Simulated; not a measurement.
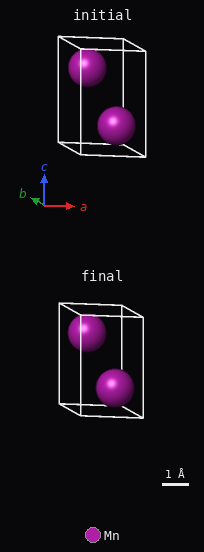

The structure of a crystal of Mn (built on the hcp type) before (top) and after (bottom) a relaxation, at one scale.

Style: spheres-only. Shown: the cell of the calculation, slightly off an axis.

Method: DFT PBE, scalar-relativistic, plane waves, PAW.

The input:
```yaml
crystal:
  lattice:
    - [2.5837984486, 0.0, 0.0]
    - [-1.2918992243, 2.2376350948, 0.0]
    - [0.0, 0.0, 4.2202041327]
  atoms:
    - { symbol: Mn, position: [0.3333333333, 0.6666666667, 0.75], spin: 3.5 }
    - { symbol: Mn, position: [0.6666666667, 0.3333333333, 0.25], spin: 3.5 }
basis:
  ecutwfc: 600
  ecutrho_ratio: 5
kpoints:
  mp_grid: { grid: [18, 18, 10] }
hamiltonian:
  xc: pbe
scf:
  occupations: { method: gaussian, width: 0.05 }
output:
  forces: true
  stress: true
  eigenvalues: true
  populations: true
magnetization:
  spin_polarized: true
relax:
  f_tol: 0.01
  max_steps: 60
  cell: { stress_tol: 0.04 }
```

**Summarise the run.**

Over 4 accepted moves (5 points after the start) the energy falls by 146 meV per atom. All forces vanish by symmetry, so only the cell relaxes. Pressure: −27.56 GPa at the start and 0.01 GPa at the end. At 1 point the geometry stayed and the basis and grid were re-selected for the new cell (energy shift of 0.1 meV per atom at most each time). No atom moves by more than 0.005 Å relative to the cell. The drawn cell changes as follows: a = b 2.584 → 2.480 Å (−4.0 %), c 4.220 → 4.017 Å (−4.8 %); the volume changes by −12.3 %. Near-neighbour distances that change, for instance: Mn1–Mn2 2.584 → 2.467 Å, Mn1–Mn1 2.584 → 2.480 Å. The space group stays P6_3/mmc (No. 194). The program noted that the starting moments weren't kept.

The PBE cell relaxation behind this (2 atoms in its input) took 31 s of wall time on 2 threads (processor not recorded). The program was a development build.
